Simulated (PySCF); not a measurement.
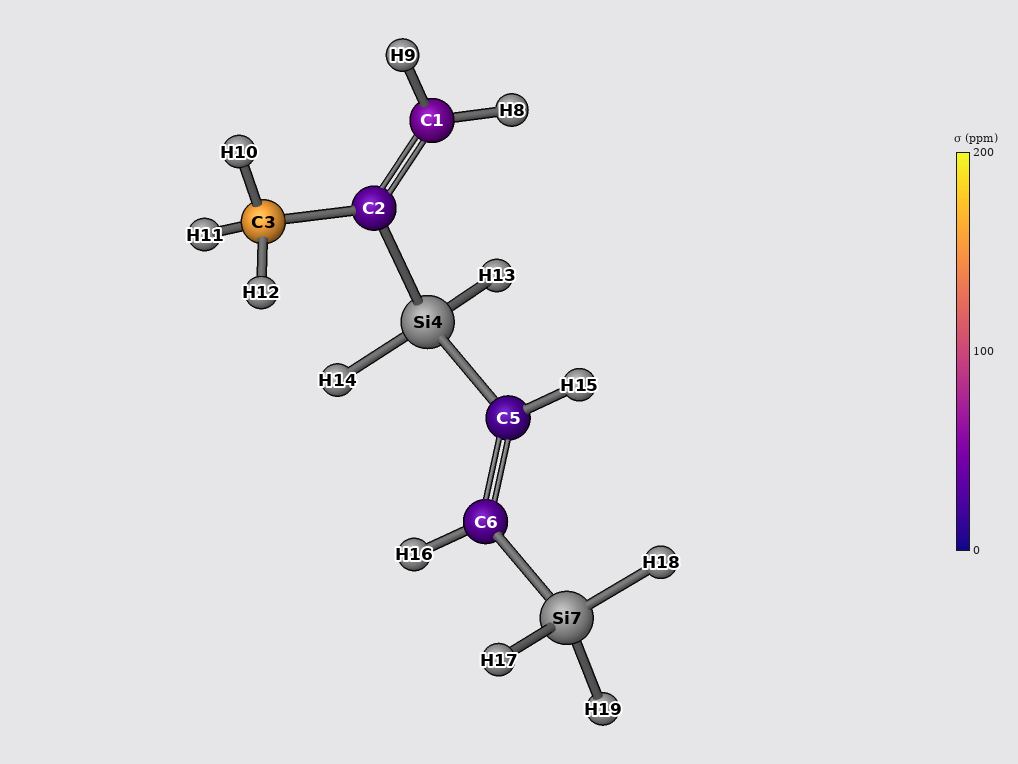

Atoms are coloured by their isotropic NMR shieldings (C only, the others grey). Geometry: an image of a reaction path computed with GFN2-xTB, not a minimum. Properties computed with GIAO PBE0/pcSseg-1 NMR shielding, non-relativistic, gas phase (PySCF 2.14.0).

List the isotropic NMR shieldings of the C atoms.

```
atom  σ (ppm)
  C1     51.4
  C2     36.5
  C3    158.3
  C5     27.6
  C6     34.5
```

Cost: the PBE0/pcSseg-1 NMR shielding run behind this (19 atoms in its input) took 89 s of wall time on one thread of Intel Xeon at 2.5 GHz, with a peak memory of 0.88 GiB. The host was shared, so the time is rough.
